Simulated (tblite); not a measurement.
**Molecular dynamics of C4H10N2 (part 1 of 2)**

System: C4H10N2.
Method: GFN2-xTB Langevin dynamics, gas phase (tblite 0.8.0).

It belongs to a series of runs on one base structure; here: sBu replaced by H.

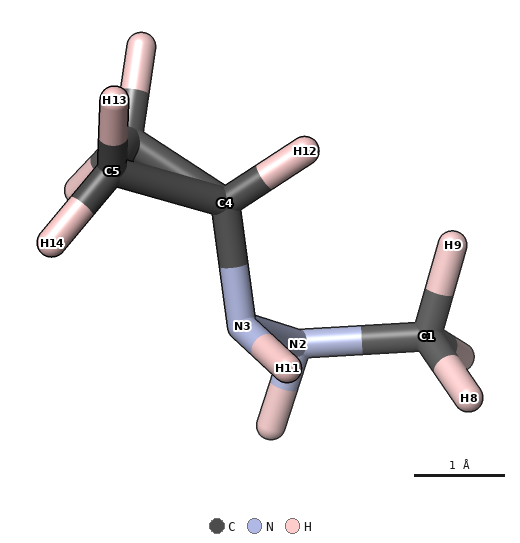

The input geometry (stick view, seen at a tilt; atoms are numbered from 1 in the order of the input). Bond lengths as drawn: C–C 1.50 Å, C–H 1.08 to 1.10 Å, C–N 1.43 to 1.45 Å, H–N 1.02 to 1.03 Å and N–N 1.42 Å.

The input:
```
{"job": {"kind": "md", "xc": "GFN2-xTB", "basis": "xTB", "temperature": 200, "steps": 2000, "every": 50}, "charge": 0, "multiplicity": 1}
C      2.349553    -0.172998     0.120960
N      1.282911     0.590808    -0.500025
N      0.136800    -0.162375    -0.853698
C     -0.769005    -0.341964     0.241635
C     -2.232206    -0.288704    -0.085222
C     -1.584754     0.849805     0.638976
H      3.197497     0.487114     0.289550
H      2.679843    -1.031998    -0.485872
H      2.000798    -0.543684     1.084961
H      1.620902     1.039364    -1.348426
H      0.386476    -1.069489    -1.262029
H     -0.463396    -1.023981     1.037633
H     -2.901166    -0.940709     0.455414
H     -2.498418    -0.137247    -1.118892
H     -1.409561     1.759267     0.088409
H     -1.803875     0.995734     1.685214
```

The first line tells a small driver script what to run in tblite; the rest is the geometry in Å.

Launch command:
```bash
OMP_NUM_THREADS=1 python <driver script> task.json out
```

Log:
```
t/fs     T/K      E/eV
    0.0   162.6   -528.92484
   25.0    72.4   -528.70283
   50.0   151.2   -528.75251
   75.0   145.5   -528.68077
  100.0   171.9   -528.60796
  125.0   178.0   -528.68090
  150.0   136.1   -528.63584
  175.0   109.7   -528.72666
  200.0   125.2   -528.64878
  225.0   192.5   -528.55912
  250.0   155.9   -528.16215
  275.0   281.1   -528.45683
  300.0   328.5   -528.46643
  325.0   358.0   -528.62758
  350.0   270.8   -528.36511
  375.0   306.5   -528.42760
  400.0   205.3   -528.35768
  425.0   243.6   -528.42557
  450.0   277.4   -528.45562
  475.0   262.1   -528.53907
  500.0   201.1   -528.52279
  525.0   178.6   -528.50170
  550.0   242.7   -528.61274
  575.0   184.9   -528.58165
  600.0   147.1   -528.44610
  625.0   193.5   -528.54137
  650.0   193.9   -528.56246
  675.0   151.9   -528.53854
  700.0   230.8   -528.60113
  725.0   260.1   -528.51066
  750.0   271.2   -528.50235
  775.0   342.3   -528.58304
  800.0   208.6   -528.29995
  825.0   332.4   -528.47492
  850.0   258.2   -528.29633
  875.0   252.5   -528.24117
  900.0   377.0   -528.55427
  925.0   302.9   -528.34981
  950.0   263.7   -528.35431
  975.0   217.5   -528.24870
 1000.0   291.6   -528.28809
```

Trajectory as extended XYZ (Å, eV, eV/Å), 29 of the 41 frames kept, from step=0 to step=40:
```
16
Properties=species:S:1:pos:R:3:forces:R:3 step=0 time_fs=0.0 energy=-528.92484 temperature=162.6
C     2.3496   -0.1730    0.1210   -0.0026   0.0000   0.0016
N     1.2829    0.5908   -0.5000    0.0002   0.0016   0.0026
N     0.1368   -0.1624   -0.8537   -0.0064   0.0000  -0.0018
C    -0.7690   -0.3420    0.2416   -0.0035  -0.0007   0.0014
C    -2.2322   -0.2887   -0.0852    0.0037  -0.0020  -0.0031
C    -1.5848    0.8498    0.6390    0.0028  -0.0008  -0.0002
H     3.1975    0.4871    0.2895   -0.0043  -0.0021  -0.0027
H     2.6798   -1.0320   -0.4859    0.0027   0.0027  -0.0001
H     2.0008   -0.5437    1.0850    0.0057  -0.0033   0.0068
H     1.6209    1.0394   -1.3484    0.0019   0.0001  -0.0027
H     0.3865   -1.0695   -1.2620    0.0014  -0.0012  -0.0024
H    -0.4634   -1.0240    1.0376    0.0017   0.0058  -0.0048
H    -2.9012   -0.9407    0.4554   -0.0035   0.0031   0.0082
H    -2.4984   -0.1372   -1.1189    0.0029   0.0013  -0.0041
H    -1.4096    1.7593    0.0884   -0.0018  -0.0027   0.0023
H    -1.8039    0.9957    1.6852   -0.0009  -0.0018  -0.0011
16
Properties=species:S:1:pos:R:3:forces:R:3 step=1 time_fs=25.0 energy=-528.70283 temperature=72.4
C     2.3756   -0.1689    0.1378   -0.9753  -0.6189  -2.5022
N     1.2883    0.5965   -0.5132    0.2172  -0.3202   0.0209
N     0.1179   -0.1360   -0.8394    0.4813  -0.5200   0.0466
C    -0.7588   -0.3421    0.2859   -0.2303   0.7216  -1.0327
C    -2.2070   -0.2946   -0.1058   -0.4304  -1.3384  -0.4152
C    -1.6367    0.8388    0.6199    0.6308   0.5574   0.5997
H     3.2378    0.4231    0.0499    1.1147   0.6462   0.2636
H     2.5730   -1.1603   -0.3449   -0.0756   0.4347  -0.2289
H     2.1111   -0.4177    1.1051   -0.4762   0.0072   2.0821
H     1.6138    0.9980   -1.3961    0.0604  -0.0970   0.2653
H     0.3726   -1.0418   -1.2963   -0.2806   0.4592   0.3669
H    -0.4398   -0.9916    1.0691    0.1911  -0.4061   0.5143
H    -2.8800   -0.9800    0.3842   -0.1201   0.0237   0.2441
H    -2.4006   -0.2641   -1.1679    0.0145   0.3846   0.0114
H    -1.4334    1.7470    0.0707   -0.0570  -0.0391   0.1533
H    -1.8739    0.9620    1.6766   -0.0645   0.1050  -0.3892
16
Properties=species:S:1:pos:R:3:forces:R:3 step=3 time_fs=75.0 energy=-528.68077 temperature=145.5
C     2.3807    0.0264    0.0999    0.9135  -0.1471   0.4366
N     1.2304    0.6295   -0.5160   -0.4586   0.3876  -0.0634
N     0.1487   -0.2244   -0.8360   -0.0556  -0.0073   0.5181
C    -0.7629   -0.4156    0.2707    0.0208  -0.0841  -0.1005
C    -2.2206   -0.3433   -0.1079   -0.3249  -0.4990   0.7739
C    -1.6007    0.7699    0.6619    0.2626   0.4853   0.4286
H     3.2290    0.7703   -0.0632   -0.9073  -1.0802   0.7196
H     2.6492   -0.9264   -0.4266    0.0901   0.3261   0.3702
H     2.1986   -0.2343    1.2135    0.3168   0.6693  -1.6974
H     1.4933    1.0840   -1.3886    0.0693   0.0034   0.0863
H     0.4848   -1.1240   -1.2012   -0.1335  -0.0198   0.0969
H    -0.4497   -1.1059    1.0778   -0.2271   0.2460  -0.4382
H    -2.9102   -1.0366    0.4129    0.4140   0.6179  -0.5187
H    -2.4550   -0.0806   -1.1188   -0.0869  -0.3733  -0.2880
H    -1.3732    1.6938    0.1386   -0.1408  -0.2189  -0.0012
H    -1.8815    0.9538    1.7019    0.2475  -0.3061  -0.3229
16
Properties=species:S:1:pos:R:3:forces:R:3 step=4 time_fs=100.0 energy=-528.60796 temperature=171.9
C     2.3873    0.1543    0.0873   -1.1453  -2.4738  -0.0518
N     1.2133    0.6664   -0.5838   -0.8048   0.2333  -0.1712
N     0.1607   -0.2491   -0.8359   -0.5078  -0.1624  -0.1138
C    -0.7830   -0.4714    0.2255    0.4298   0.1186   0.3993
C    -2.2624   -0.3856   -0.0459    1.5866   1.8949  -0.3712
C    -1.5227    0.7277    0.7261   -0.6541  -0.7856  -0.7329
H     3.1179    0.9071    0.1257    0.8378   0.8170   0.2119
H     2.7613   -0.7210   -0.5521    0.1005   0.5606   1.0852
H     2.0944   -0.2122    1.1359    0.5066   0.4889  -1.4820
H     1.4627    1.0482   -1.5028    0.0205  -0.0347   0.3678
H     0.4207   -1.1459   -1.2677    0.3108   0.2676   0.1884
H    -0.5145   -1.2044    0.9953    0.1647  -0.0150  -0.1222
H    -2.8888   -0.9911    0.5292   -0.7756  -0.7647   0.5312
H    -2.5837   -0.1545   -1.0423   -0.0453  -0.0587  -0.1804
H    -1.2977    1.6893    0.2941   -0.1616  -0.1857  -0.2550
H    -1.7972    0.7703    1.7511    0.1371   0.1000   0.6968
16
Properties=species:S:1:pos:R:3:forces:R:3 step=6 time_fs=150.0 energy=-528.63584 temperature=136.1
C     2.2887    0.2060   -0.0613    1.0358   2.5973  -0.7375
N     1.0773    0.7188   -0.6694    0.0232  -0.1031   0.5080
N     0.0884   -0.2639   -0.8736    0.3703   0.2866  -0.8886
C    -0.6598   -0.5344    0.2815   -1.6688   0.4340   0.8254
C    -2.1722   -0.3896    0.0708    0.0765  -0.8801   1.9535
C    -1.4208    0.6740    0.8402   -0.0113  -0.8381  -0.1971
H     2.9452    1.1194    0.1516   -0.5436  -1.1338  -0.4697
H     2.8085   -0.4845   -0.7051    0.4473  -0.4634  -0.1787
H     2.0862   -0.1910    0.8790   -0.4965  -0.9542   1.4272
H     1.3076    1.1792   -1.5368   -0.1270   0.0341  -0.3673
H     0.4415   -1.1039   -1.3427    0.0043  -0.0231   0.1552
H    -0.3178   -1.3156    0.9825   -0.0892   0.3717  -0.1885
H    -2.8334   -1.0526    0.7217    0.8411   0.8432  -1.1189
H    -2.5168   -0.2287   -0.9261   -0.1074   0.1813  -0.1648
H    -1.2491    1.6400    0.3937    0.0936  -0.1527  -0.1909
H    -1.6021    0.7452    1.9142    0.1517  -0.1998  -0.3673
16
Properties=species:S:1:pos:R:3:forces:R:3 step=7 time_fs=175.0 energy=-528.72666 temperature=109.7
C     2.3192    0.2908   -0.1317   -0.1430   1.0981   1.7230
N     1.0583    0.7709   -0.6354   -0.6356   0.0974  -0.6011
N     0.0816   -0.2675   -0.8893    1.1430   0.4242  -0.3609
C    -0.6750   -0.5894    0.2629   -1.2458   0.9714   0.8110
C    -2.1816   -0.4352    0.1058    0.7187   0.9282  -0.4518
C    -1.4254    0.6172    0.8832    0.7141  -0.8433  -0.4469
H     2.9925    1.1623   -0.0582   -0.1518  -0.3766  -0.0927
H     2.7621   -0.4628   -0.7311    0.5848  -0.9337  -0.6495
H     2.1859   -0.0853    0.9213    0.0053   0.1868  -0.9242
H     1.2021    1.2635   -1.5329   -0.0986  -0.3237   0.4958
H     0.5944   -1.0827   -1.2420   -0.3157  -0.1280  -0.0581
H    -0.2690   -1.3457    0.9455   -0.2754   0.1510  -0.1022
H    -2.8610   -1.0866    0.5966   -0.2102  -0.4139   0.4274
H    -2.5331   -0.1270   -0.8898    0.2956  -0.1995   0.5313
H    -1.2161    1.5755    0.4110   -0.1763  -0.3768   0.0287
H    -1.4619    0.6932    1.9682   -0.2092  -0.2617  -0.3300
16
Properties=species:S:1:pos:R:3:forces:R:3 step=9 time_fs=225.0 energy=-528.55912 temperature=192.5
C     2.3659    0.3379   -0.2080   -0.2226   0.0800  -1.4091
N     1.0308    0.7567   -0.6423    0.2651   0.4987  -1.9570
N     0.0605   -0.2574   -0.8945    0.7988  -0.9053  -0.4918
C    -0.7260   -0.6215    0.2462   -0.5008   0.0083   0.1463
C    -2.2279   -0.3400    0.1319    0.4773  -0.4457   1.2364
C    -1.3214    0.5340    0.9969   -0.0466  -0.1035  -1.4146
H     2.9499    1.2622   -0.0578    0.0094  -0.6541  -0.5389
H     2.7903   -0.4446   -0.9065    0.1567   1.0082   0.2727
H     2.3122   -0.1440    0.7145   -0.3275  -0.7178   1.7442
H     1.1756    1.1996   -1.6113   -0.3191  -0.4110   1.5973
H     0.4863   -1.1229   -1.3427   -0.4556   1.0439   0.5286
H    -0.3774   -1.5032    0.7906   -0.2481   0.0995   0.0725
H    -2.9635   -1.0111    0.6485    0.9439   0.6513  -0.5391
H    -2.5726    0.0329   -0.8141    0.0054   0.1591   0.0031
H    -1.0071    1.4884    0.5617   -0.3576  -0.3027   0.3920
H    -1.3652    0.4909    2.0602   -0.1788  -0.0089   0.3575
16
Properties=species:S:1:pos:R:3:forces:R:3 step=10 time_fs=250.0 energy=-528.16215 temperature=155.9
C     2.3810    0.3391   -0.2433   -0.0133  -1.2057  -2.3028
N     1.0408    0.7077   -0.6718    0.3684   0.2988   0.7687
N     0.0938   -0.2688   -0.9699   -1.5877   1.0875   1.9502
C    -0.7440   -0.5742    0.2081    0.2260  -0.5804   0.1455
C    -2.2247   -0.3110    0.2014   -0.0102   0.8132  -0.8023
C    -1.3104    0.5241    1.0914   -0.9435  -0.6659  -1.1159
H     3.0488    1.2255   -0.0891   -0.5626  -1.0551  -0.8925
H     2.7239   -0.6037   -0.9238    0.3128   2.1999   0.7319
H     2.2771   -0.1313    0.6653   -0.2043  -0.8874   2.4765
H     1.0612    1.3257   -1.4346    0.2167   1.0381  -1.2054
H     0.4117   -1.0965   -1.4058    0.6494  -1.0968  -0.4701
H    -0.4763   -1.5321    0.7188   -0.0362   0.7396  -0.2112
H    -2.8879   -1.0399    0.6264    0.0302  -0.1973   0.2883
H    -2.7094    0.1803   -0.6613    0.6151  -0.2604   0.4560
H    -1.2163    1.5491    0.7650    0.3288  -0.1278   0.0787
H    -1.5055    0.3962    2.1425    0.6105  -0.1002   0.1042
16
Properties=species:S:1:pos:R:3:forces:R:3 step=11 time_fs=275.0 energy=-528.45683 temperature=281.1
C     2.3692    0.2889   -0.2641   -1.2136  -3.2943  -0.1716
N     1.0482    0.7395   -0.6743    0.5875   1.2783  -0.5534
N     0.0444   -0.1930   -0.9076   -0.0305  -2.1611  -0.3854
C    -0.7599   -0.6001    0.2104    0.7996  -0.3321   1.0605
C    -2.2225   -0.2930    0.1779    0.7180   0.6070  -0.3176
C    -1.2863    0.5037    1.0807   -0.6118  -1.1000   0.0572
H     3.0291    1.1134   -0.1200    0.3590   0.1498  -0.1710
H     2.7320   -0.5706   -1.0109   -0.0181   1.7111   1.0144
H     2.2024   -0.2930    0.6846    0.4139   0.7382  -0.4600
H     1.1565    1.2232   -1.5788   -0.0618   0.0723   0.4385
H     0.4197   -1.0939   -1.3051   -0.1638   0.8458  -0.0920
H    -0.4484   -1.5222    0.8055   -0.2378   0.8854  -0.9321
H    -2.8913   -1.0299    0.5427   -0.3909  -0.3182   0.5621
H    -2.5853    0.1705   -0.7302    0.1069   0.1739   0.1512
H    -1.0288    1.4988    0.7606   -0.1159  -0.0061   0.3526
H    -1.2912    0.2216    2.1439   -0.1406   0.7501  -0.5534
16
Properties=species:S:1:pos:R:3:forces:R:3 step=13 time_fs=325.0 energy=-528.62758 temperature=358.0
C     2.2305    0.1841   -0.1229    1.4766   0.8337  -2.0273
N     1.0394    0.8320   -0.6607    0.0316  -0.7848  -0.2785
N    -0.0016   -0.1204   -1.0352    0.8552   1.4709   0.7504
C    -0.6317   -0.5647    0.1692   -1.4825   0.7166  -0.1141
C    -2.1302   -0.4039    0.2149   -0.7526  -0.7635   0.0977
C    -1.3141    0.4823    1.0576    1.2964   0.2534  -0.5927
H     3.0358    0.9680   -0.0760   -0.8226  -0.5282   0.5658
H     2.7356   -0.5772   -0.8309   -0.9972   0.4183   0.7836
H     1.9825   -0.2417    0.8168    0.1279  -0.3372   0.6735
H     1.2957    1.4052   -1.4633   -0.2518  -0.2150  -0.0780
H     0.4087   -0.8977   -1.5315    0.1325  -0.4274  -0.2764
H    -0.2819   -1.4626    0.6190    0.4720  -0.5564   0.4458
H    -2.6865   -1.2084    0.6869    0.0352   0.0987   0.0518
H    -2.6703    0.0158   -0.6122    0.1430   0.1256  -0.2614
H    -1.1470    1.4885    0.6696   -0.1776  -0.2734   0.3661
H    -1.2494    0.3739    2.1298   -0.0861  -0.0313  -0.1060
16
Properties=species:S:1:pos:R:3:forces:R:3 step=14 time_fs=350.0 energy=-528.36511 temperature=270.8
C     2.2294    0.1857   -0.0474    1.6045   0.9337  -3.1087
N     1.0912    0.8722   -0.6956   -0.3841  -0.6832  -0.8221
N    -0.0741    0.0057   -1.0318    1.7377   0.7482  -0.6403
C    -0.6621   -0.5501    0.1222    0.9369  -0.1886   0.1084
C    -2.1229   -0.5753    0.2643   -0.8552   1.2923   0.0329
C    -1.2602    0.4630    1.0021   -1.1751   0.1791   1.3849
H     3.1339    0.8599    0.0322   -1.4270   0.0227   0.5352
H     2.7450   -0.5972   -0.6902   -1.1059  -0.0867   0.5191
H     1.8399   -0.1583    0.8461   -0.0613  -0.7631   1.6982
H     1.3592    1.2935   -1.6041   -0.1203  -0.2953   0.7199
H     0.2044   -0.7058   -1.7243   -0.0474   0.0962   0.3164
H    -0.1702   -1.3619    0.6125    0.6512  -0.7136   0.2567
H    -2.5920   -1.3428    0.8666    0.1661   0.0242  -0.1500
H    -2.7292   -0.2370   -0.5800    0.2418  -0.0544   0.4041
H    -1.2313    1.4989    0.6684   -0.1600  -0.4579  -0.0507
H    -1.1906    0.3807    2.1183   -0.0019  -0.0535  -1.2039
16
Properties=species:S:1:pos:R:3:forces:R:3 step=16 time_fs=400.0 energy=-528.35768 temperature=205.3
C     2.2140    0.1327   -0.2339   -0.3229   1.8879   1.8213
N     1.0690    0.9186   -0.6969    1.4759   0.3369   0.6191
N     0.0201    0.0829   -0.9867   -2.0584   0.3126   0.0518
C    -0.5877   -0.4665    0.1750    0.2410  -0.3712   0.9995
C    -2.0709   -0.6375    0.2693    0.0576  -1.6471   0.4360
C    -1.4363    0.3785    1.0838    0.3990   1.8713   0.5985
H     3.1285    0.6380   -0.4090    0.9028   1.3490   0.4195
H     2.4064   -0.7028   -0.8086   -0.4063  -2.6298  -0.8563
H     2.0492   -0.0073    0.8599    0.4249  -0.4046  -0.8715
H     1.3516    1.3739   -1.5461   -0.1056   0.4971  -0.5429
H     0.3084   -0.6362   -1.6121    0.0777  -1.1209  -0.7867
H     0.0034   -1.2288    0.7246   -0.2056   0.2559  -0.2893
H    -2.4256   -1.5025    0.8174   -0.1450  -0.1462  -0.4494
H    -2.6131   -0.3184   -0.5606   -0.9128   0.2368  -1.0163
H    -1.6790    1.4118    0.8481    0.4420  -0.1105  -0.2528
H    -1.3601    0.2723    2.1526    0.1355  -0.3171   0.1195
16
Properties=species:S:1:pos:R:3:forces:R:3 step=17 time_fs=425.0 energy=-528.42557 temperature=243.6
C     2.3411    0.1170   -0.3430   -0.8811   4.1898   1.5428
N     1.1111    0.9177   -0.7277    1.4238   0.1532   0.1629
N    -0.0860    0.1869   -0.8849    0.7090  -0.2313  -1.4624
C    -0.5881   -0.4896    0.2475    0.4510  -0.1100   1.2008
C    -2.0727   -0.6920    0.2483    0.0193  -1.0753  -0.0148
C    -1.4928    0.3407    1.1046    0.0522   1.7656   0.1183
H     3.2175    0.7942   -0.4635   -0.6519  -0.2871   0.2787
H     2.5209   -0.6967   -0.8889    0.3912  -3.3422  -2.3819
H     2.2344   -0.1550    0.6987    0.0436   0.0536   0.2502
H     1.3272    1.4027   -1.6253   -0.4516  -0.4861   0.8021
H     0.0432   -0.4374   -1.7044   -0.4066  -0.1864   0.4353
H     0.0710   -1.1673    0.8339   -0.3538   0.0323  -0.6749
H    -2.4344   -1.5584    0.7875   -0.1676  -0.0968  -0.4255
H    -2.5615   -0.4091   -0.6612   -0.3232  -0.0521  -0.0759
H    -1.5913    1.3686    0.7794   -0.0570   0.0194  -0.0329
H    -1.5463    0.2722    2.1716    0.2027  -0.3467   0.2772
16
Properties=species:S:1:pos:R:3:forces:R:3 step=19 time_fs=475.0 energy=-528.53907 temperature=262.1
C     2.3393    0.1454   -0.5773    0.8850  -0.9689   0.1091
N     1.1432    0.9271   -0.6118   -0.3207   0.9270  -1.3098
N    -0.0194    0.1539   -0.8689   -0.3628   1.2732   0.7917
C    -0.6041   -0.4074    0.2982   -0.6895  -0.6224   0.4817
C    -2.0714   -0.7603    0.2435    0.8007   0.1072   1.9174
C    -1.5911    0.3511    1.1868    0.8935  -0.3371  -1.0514
H     3.1655    0.8625   -0.4844   -0.0100  -0.5122  -0.3201
H     2.4088   -0.5478   -1.4606    0.3740   0.6513   0.1385
H     2.4022   -0.5559    0.2714   -0.3161   0.5043   0.1155
H     1.2486    1.5223   -1.4853   -0.2679  -0.3485   1.2754
H     0.1807   -0.4898   -1.6057   -0.1391  -1.0172  -0.4810
H    -0.0234   -1.1326    0.8620    0.3821  -0.1445  -0.0444
H    -2.3376   -1.7269    0.7358   -0.0780   1.0301  -0.7579
H    -2.5856   -0.4144   -0.6153   -0.4996  -0.1554  -0.4053
H    -1.6863    1.3910    0.9092   -0.4668  -0.1511  -0.1016
H    -1.4919    0.2180    2.2610   -0.1849  -0.2360  -0.3578
16
Properties=species:S:1:pos:R:3:forces:R:3 step=20 time_fs=500.0 energy=-528.52279 temperature=201.1
C     2.3336    0.1594   -0.6506   -0.2723  -2.0743  -0.7067
N     1.1469    0.9304   -0.5072   -1.5830  -0.5865   0.3621
N    -0.1018    0.2438   -0.8569    1.6224   0.2975   0.0748
C    -0.5724   -0.5148    0.2833   -1.3603   1.3853  -0.8219
C    -2.0564   -0.8000    0.3117    0.4714   0.3236  -0.4082
C    -1.5077    0.3551    1.0930   -0.3207  -0.6109   0.7521
H     3.1666    0.7833   -0.3866    0.4370   0.0807  -0.4030
H     2.3979   -0.3915   -1.6843    0.3387   1.1421   1.0653
H     2.3294   -0.7060    0.0596   -0.1344   0.6760  -0.1835
H     1.1788    1.8011   -1.0095   -0.0069   0.1868  -0.3229
H     0.0639   -0.2506   -1.7570   -0.3096  -0.2556   0.7564
H     0.0128   -1.2433    0.7597    1.0948  -0.5923   0.5060
H    -2.3910   -1.7003    0.8176    0.0232   0.2989  -0.1392
H    -2.5451   -0.5365   -0.6004   -0.5014  -0.1555  -0.2629
H    -1.6960    1.3581    0.7406    0.1011  -0.1744  -0.1044
H    -1.5971    0.2588    2.1725    0.4002   0.0585  -0.1639
```

Timing: the tblite run behind this (16 atoms in its input) took 28 s (wall time) on one thread (processor not recorded).
